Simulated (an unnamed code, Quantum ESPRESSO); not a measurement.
**Quantum ESPRESSO and the unnamed code on the carriers of Mg2SO (invented, alpha-NaFeO2 type)**

Aim: do two plane-wave programs agree on the gap, masses and deformation potentials of Mg2SO (invented, alpha-NaFeO2 type)?

Main program and level: Quantum ESPRESSO 7.5 and the unnamed code; DFT PBE, scalar-relativistic, plane waves, GBRV ultrasoft pseudopotentials, in the first sound run; inputs show where later runs differ.

## Step 1: Set-up

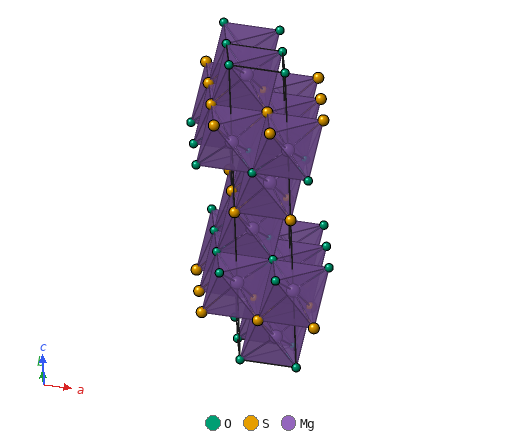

The cell as given, slightly off an axis (oxygen teal, sulfur orange, magnesium purple). 1×2×1 cells are drawn. This picture shows the conventional cell, with its axes. Bonds to atoms that aren't drawn are left out. Some periodic images of atoms are drawn too.

## Step 2: Ground state, Quantum ESPRESSO

The self-consistent density of the unstrained cell, on which its band runs build.

scf.in

```
&control
   calculation = 'scf'
   prefix = 'x'
   outdir = './tmp'
   pseudo_dir = './pseudo'
   tprnfor = .true.
   tstress = .true.
/
&system
   ibrav = 0
   nat = 4
   ntyp = 3
   ecutwfc = 45.0
   ecutrho = 270.0
   occupations = 'fixed'
   nbnd = 18
/
&electrons
   conv_thr = 1.0d-12
   mixing_beta = 0.7
   electron_maxstep = 100
/
ATOMIC_SPECIES
 O      15.9990  O.upf
 S      32.0600  S.upf
 Mg     24.3050  Mg.upf
CELL_PARAMETERS angstrom
     1.682589007    0.971443216    5.545207388
    -1.682589007    0.971443216    5.545207388
     0.000000000   -1.942886432    5.545207388
ATOMIC_POSITIONS crystal
 O      0.000000000   0.000000000   0.000000000
 S      0.500000000   0.500000000   0.500000000
 Mg     0.261461713   0.261461713   0.261461713
 Mg     0.738538287   0.738538287   0.738538287
K_POINTS automatic
 9 9 9 0 0 0
```

On the command line:

```bash
$ OMP_NUM_THREADS=1 mpirun -n 4 pw.x -nk 4 -in scf.in > scf.out
```

Log:

```text
Program PWSCF v.7.5

     This program is part of the open-source Quantum ESPRESSO suite
     for quantum simulation of materials; please cite
         "P. Giannozzi et al., J. Phys.:Condens. Matter 21 395502 (2009);
         "P. Giannozzi et al., J. Phys.:Condens. Matter 29 465901 (2017);
         "P. Giannozzi et al., J. Chem. Phys. 152 154105 (2020);
     in publications or presentations arising from this work. More details at

     Message from routine setup:
     using ibrav=0 with symmetry is DISCOURAGED, use correct ibrav instead

     G-vector sticks info
     --------------------
     sticks:   dense  smooth     PW     G-vecs:    dense   smooth      PW
     Sum        1451     969    321                27511    14985    2857

     Using Slab Decomposition

     bravais-lattice index     =            0
     lattice parameter (alat)  =      11.1035  a.u.
     unit-cell volume          =     366.9958 (a.u.)^3
     number of atoms/cell      =            4
     number of atomic types    =            3
     number of electrons       =        32.00
     number of Kohn-Sham states=           18
     kinetic-energy cutoff     =      45.0000  Ry
     charge density cutoff     =     270.0000  Ry
     scf convergence threshold =      1.0E-12
     mixing beta               =       0.7000
     number of iterations used =            8  plain     mixing
     Exchange-correlation=  SLA  PW   PBX  PBC
                           (   1   4   3   4   0   0   0)

     celldm(1)=  11.103509  celldm(2)=   0.000000  celldm(3)=   0.000000
     celldm(4)=   0.000000  celldm(5)=   0.000000  celldm(6)=   0.000000

     crystal axes: (cart. coord. in units of alat)
               a(1) = (   0.286363   0.165332   0.943749 )
               a(2) = (  -0.286363   0.165332   0.943749 )
               a(3) = (   0.000000  -0.330663   0.943749 )

     reciprocal axes: (cart. coord. in units 2 pi/alat)
               b(1) = (  1.746037  1.008075  0.353201 )
               b(2) = ( -1.746037  1.008075  0.353201 )
               b(3) = (  0.000000 -2.016149  0.353201 )

     PseudoPot. # 1 for O  read from file:
     ./pseudo/O.upf
     Pseudo is Ultrasoft + core correction, Zval =  6.0
     Using radial grid of  737 points,  5 beta functions with:
                l(1) =   0
                l(2) =   0
                l(3) =   1
                l(4) =   1
                l(5) =   2
     Q(r) pseudized with  8 coefficients,  rinner =    0.900   0.900   0.900
                                                       0.900   0.900

     PseudoPot. # 2 for S  read from file:
     ./pseudo/S.upf
     Pseudo is Ultrasoft + core correction, Zval =  6.0
     Using radial grid of  907 points,  6 beta functions with:
                l(1) =   0
                l(2) =   0
                l(3) =   1
                l(4) =   1
                l(5) =   2
                l(6) =   2
     Q(r) pseudized with  8 coefficients,  rinner =    1.300   1.300   1.300
                                                       1.300   1.300

     PseudoPot. # 3 for Mg read from file:
     ./pseudo/Mg.upf
     Pseudo is Ultrasoft, Zval = 10.0
     Using radial grid of  821 points,  7 beta functions with:
                l(1) =   0
                l(2) =   0
                l(3) =   0
                l(4) =   1
                l(5) =   1
                l(6) =   2
                l(7) =   2
     Q(r) pseudized with  8 coefficients,  rinner =    1.200   1.200   1.200
                                                       1.200   1.200

     atomic species   valence    mass     pseudopotential
     O                 6.00    15.99900     O ( 1.00)
     S                 6.00    32.06000     S ( 1.00)
     Mg               10.00    24.30500     Mg( 1.00)

     12 Sym. Ops., with inversion, found

   Cartesian axes

     site n.     atom                  positions (alat units)
         1        O      tau(   1) = (   0.0000000   0.0000000   0.0000000  )
         2        S      tau(   2) = (   0.0000000   0.0000000   1.4156232  )
         3        Mg     tau(   3) = (  -0.0000000   0.0000000   0.7402625  )
         4        Mg     tau(   4) = (  -0.0000000  -0.0000000   2.0909838  )

     number of k points=    85
                       cart. coord. in units 2pi/alat
        k(    1) = (   0.0000000   0.0000000   0.0000000), wk =   0.0027435
        k(    2) = (   0.0000000  -0.2240166   0.0392446), wk =   0.0164609
        k(    3) = (   0.0000000  -0.4480332   0.0784892), wk =   0.0164609
        k(    4) = (   0.0000000  -0.6720498   0.1177338), wk =   0.0164609
        k(    5) = (   0.0000000  -0.8960664   0.1569784), wk =   0.0164609
        k(    6) = (  -0.1940041  -0.1120083   0.0784892), wk =   0.0164609
        k(    7) = (  -0.1940041  -0.3360249   0.1177338), wk =   0.0329218
        k(    8) = (  -0.1940041  -0.5600415   0.1569784), wk =   0.0329218
        k(    9) = (  -0.1940041  -0.7840581   0.1962230), wk =   0.0329218
        k(   10) = (  -0.1940041   1.0080747  -0.1177338), wk =   0.0329218
        k(   11) = (  -0.1940041   0.7840581  -0.0784892), wk =   0.0329218
        k(   12) = (  -0.1940041   0.5600415  -0.0392446), wk =   0.0329218
        k(   13) = (  -0.1940041   0.3360249  -0.0000000), wk =   0.0164609
        k(   14) = (  -0.3880081  -0.2240166   0.1569784), wk =   0.0164609
        k(   15) = (  -0.3880081  -0.4480332   0.1962230), wk =   0.0329218
        k(   16) = (  -0.3880081  -0.6720498   0.2354676), wk =   0.0329218
[...]
k(   78) = (   0.0000000   1.5681162   0.0784892), wk =   0.0164609
        k(   79) = (   0.0000000   1.3440996   0.1177338), wk =   0.0164609
        k(   80) = (  -0.1940041  -0.1120083   0.4316905), wk =   0.0164609
        k(   81) = (  -0.1940041   1.6801245   0.1177338), wk =   0.0329218
        k(   82) = (  -0.1940041   1.4561079   0.1569784), wk =   0.0329218
        k(   83) = (   1.3580285   0.7840581  -0.1962230), wk =   0.0164609
        k(   84) = (   0.0000000  -0.0000000   0.4709351), wk =   0.0054870
        k(   85) = (   0.0000000   1.7921328   0.1569784), wk =   0.0164609

     Dense  grid:    27511 G-vectors     FFT dimensions: (  60,  60,  60)

     Smooth grid:    14985 G-vectors     FFT dimensions: (  48,  48,  48)

     Check: negative core charge=   -0.000002

     Initial potential from superposition of free atoms

     starting charge      31.3995, renormalised to      32.0000
     Starting wfcs are   18 randomized atomic wfcs

     per-process dynamical memory:    49.6 Mb

     Self-consistent Calculation

     iteration #  1     ecut=    45.00 Ry     beta= 0.70
[...]
k =-0.5820-0.3360 0.2355 (  1867 PWs)   bands (ev):

[...]
k =-0.5820-0.5600 0.2747 (  1871 PWs)   bands (ev):

[...]
k =-0.5820 1.2321-0.0392 (  1877 PWs)   bands (ev):

[...]
k =-0.5820 1.0081-0.0000 (  1871 PWs)   bands (ev):

[...]
k =-0.7760-0.4480 0.3140 (  1885 PWs)   bands (ev):

[...]
k =-0.7760 1.3441 0.0000 (  1886 PWs)   bands (ev):

[...]
k = 0.0000-0.0000 0.1177 (  1877 PWs)   bands (ev):

[...]
k = 0.0000-0.2240 0.1570 (  1872 PWs)   bands (ev):

[...]
k = 0.0000-0.4480 0.1962 (  1869 PWs)   bands (ev):

[...]
k = 0.0000-0.6720 0.2355 (  1878 PWs)   bands (ev):

[...]
k = 0.0000 1.1201-0.0785 (  1871 PWs)   bands (ev):

[...]
k = 0.0000 0.8961-0.0392 (  1864 PWs)   bands (ev):

[...]
k = 0.0000 0.6720 0.0000 (  1879 PWs)   bands (ev):

[...]
k = 0.0000 0.4480 0.0392 (  1861 PWs)   bands (ev):

[...]
k =-0.1940-0.1120 0.1962 (  1857 PWs)   bands (ev):

[...]
k =-0.1940-0.3360 0.2355 (  1866 PWs)   bands (ev):

[...]
k =-0.1940-0.5600 0.2747 (  1875 PWs)   bands (ev):

[...]
k =-0.1940 1.2321-0.0392 (  1876 PWs)   bands (ev):

[...]
k =-0.1940 1.0081-0.0000 (  1873 PWs)   bands (ev):

[...]
k =-0.1940 0.7841 0.0392 (  1870 PWs)   bands (ev):

[...]
k =-0.1940 0.5600 0.0785 (  1866 PWs)   bands (ev):

[...]
k =-0.3880-0.2240 0.2747 (  1865 PWs)   bands (ev):

[...]
k =-0.3880-0.4480 0.3140 (  1872 PWs)   bands (ev):

[...]
k =-0.3880 1.3441 0.0000 (  1864 PWs)   bands (ev):

[...]
k =-0.3880 1.1201 0.0392 (  1880 PWs)   bands (ev):

[...]
k =-0.3880 0.8961 0.0785 (  1868 PWs)   bands (ev):

[...]
k =-0.3880 0.6720 0.1177 (  1866 PWs)   bands (ev):

[...]
k =-0.5820-0.3360 0.3532 (  1876 PWs)   bands (ev):

[...]
k =-0.5820 1.4561 0.0392 (  1867 PWs)   bands (ev):

[...]
k =-0.5820 1.2321 0.0785 (  1879 PWs)   bands (ev):

[...]
k =-0.5820 1.0081 0.1177 (  1885 PWs)   bands (ev):

[...]
k =-0.5820 0.7841 0.1570 (  1861 PWs)   bands (ev):

[...]
k = 0.9700 0.5600-0.2747 (  1887 PWs)   bands (ev):

[...]
k = 0.9700 0.3360-0.2355 (  1882 PWs)   bands (ev):

[...]
k = 0.9700 0.1120-0.1962 (  1873 PWs)   bands (ev):

[...]
k = 0.7760 0.4480-0.1962 (  1878 PWs)   bands (ev):

[...]
k = 0.7760 0.2240-0.1570 (  1868 PWs)   bands (ev):

[...]
k = 0.5820 0.3360-0.1177 (  1870 PWs)   bands (ev):

[...]
k = 0.0000-0.0000 0.2355 (  1864 PWs)   bands (ev):

[...]
k = 0.0000-0.2240 0.2747 (  1874 PWs)   bands (ev):

[...]
k = 0.0000-0.4480 0.3140 (  1866 PWs)   bands (ev):

[...]
k = 0.0000 1.3441 0.0000 (  1875 PWs)   bands (ev):

[...]
k = 0.0000 1.1201 0.0392 (  1875 PWs)   bands (ev):

[...]
k = 0.0000 0.8961 0.0785 (  1878 PWs)   bands (ev):

[...]
k =-0.1940-0.1120 0.3140 (  1858 PWs)   bands (ev):

[...]
k =-0.1940-0.3360 0.3532 (  1875 PWs)   bands (ev):

[...]
k =-0.1940 1.4561 0.0392 (  1862 PWs)   bands (ev):

[...]
k =-0.1940 1.2321 0.0785 (  1877 PWs)   bands (ev):

[...]
k =-0.1940 1.0081 0.1177 (  1881 PWs)   bands (ev):

[...]
k =-0.3880-0.2240 0.3924 (  1866 PWs)   bands (ev):

[...]
k =-0.3880 1.5681 0.0785 (  1869 PWs)   bands (ev):

[...]
k =-0.3880 1.3441 0.1177 (  1867 PWs)   bands (ev):

[...]
k =-0.3880 1.1201 0.1570 (  1879 PWs)   bands (ev):

[...]
k = 1.1640 0.6720-0.2355 (  1866 PWs)   bands (ev):

[...]
k = 1.1640 0.4480-0.1962 (  1870 PWs)   bands (ev):

[...]
k = 0.9700 0.5600-0.1570 (  1884 PWs)   bands (ev):

[...]
k = 0.0000-0.0000 0.3532 (  1855 PWs)   bands (ev):

[...]
k = 0.0000-0.2240 0.3924 (  1874 PWs)   bands (ev):

[...]
k = 0.0000 1.5681 0.0785 (  1866 PWs)   bands (ev):

[...]
11.9602  13.9269

          k = 0.0000 1.3441 0.1177 (  1866 PWs)   bands (ev):

[...]
12.1292  13.2519

          k =-0.1940-0.1120 0.4317 (  1862 PWs)   bands (ev):

[...]
11.1380  14.2852

          k =-0.1940 1.6801 0.1177 (  1870 PWs)   bands (ev):

[...]
11.8490  13.9762

          k =-0.1940 1.4561 0.1570 (  1872 PWs)   bands (ev):

   -67.2832 -67.2817 -34.0685 -34.0598 -34.0507 -34.0472 -34.0458 -34.0424
    -9.7503  -4.4363   2.7451   3.8463   4.6652   5.1934   5.5422   6.8128
    12.4150  13.5572

          k = 1.3580 0.7841-0.1962 (  1859 PWs)   bands (ev):

   -67.2836 -67.2818 -34.0695 -34.0573 -34.0472 -34.0470 -34.0451 -34.0411
    -9.8404  -4.7597   2.9847   4.1104   4.9279   5.0901   5.9105   7.4398
    12.0661  13.7570

          k = 0.0000-0.0000 0.4709 (  1864 PWs)   bands (ev):

   -67.2842 -67.2819 -34.0713 -34.0524 -34.0446 -34.0446 -34.0405 -34.0405
    -9.9999  -5.2587   3.2933   4.3231   5.1523   5.1523   7.9691   7.9691
    10.8896  14.0302

          k = 0.0000 1.7921 0.1570 (  1876 PWs)   bands (ev):

   -67.2840 -67.2819 -34.0707 -34.0537 -34.0455 -34.0452 -34.0419 -34.0407
    -9.9550  -5.1297   3.3110   4.2259   5.0590   5.0890   7.2174   7.8004
    11.3323  14.0391

     highest occupied, lowest unoccupied level (ev):     8.0189    8.9850

!    total energy              =    -307.44118358 Ry
     estimated scf accuracy    <          2.8E-14 Ry

     The total energy is the sum of the following terms:
     one-electron contribution =    -196.59028399 Ry
     hartree contribution      =     104.30223009 Ry
     xc contribution           =     -49.88255487 Ry
     ewald contribution        =    -165.27057481 Ry

     convergence has been achieved in  12 iterations

     Forces acting on atoms (cartesian axes, Ry/au):

     atom    1 type  1   force =     0.00000000   -0.00000000   -0.00000000
     atom    2 type  2   force =     0.00000000    0.00000000   -0.00000000
     atom    3 type  3   force =    -0.00000000   -0.00000000    0.00000883
     atom    4 type  3   force =     0.00000000    0.00000000   -0.00000883

     Total force =     0.000012     Total SCF correction =     0.000001

     Computing stress (Cartesian axis) and pressure

          total   stress  (Ry/bohr**3)                   (kbar)     P=       -0.43
  -0.00000272  -0.00000000  -0.00000000           -0.40       -0.00       -0.00
   0.00000000  -0.00000272  -0.00000000            0.00       -0.40       -0.00
   0.00000000  -0.00000000  -0.00000335            0.00       -0.00       -0.49

     Writing all to output data dir ./tmp/x.save/ :
     XML data file, charge density, pseudopotentials, collected wavefunctions

   JOB DONE.
```

It took 41 s on 4 MPI ranks of Arm Neoverse V1, shared host; peak memory 0.11 GiB; 2.7 min of CPU time.

This step gave:

```yaml
free_energy: -4182.9504 eV
energy_per_atom: -1045.7376 eV
volume_per_atom: 13.60 Å³
pressure: -0.04300 GPa
gap_on_the_ground_state_mesh: 0.9661 eV
```

At this level the gap is 0.97 eV on the k-mesh of the self-consistent run, which can miss the band edges.

(Part 1 of 5 ends here.)

[Launcher and loader lines and one remark on files are left out of these logs.]

[Logs are printed without paths, hosts, clocks, repeated set-up lines and the standing remarks that a program may print on its own settings, such as how far it seeks lower states.]

[Hosts, paths, dates, database ids (printed as entryN), source tags and the programs' standing remarks are cut or masked in the printed files.]
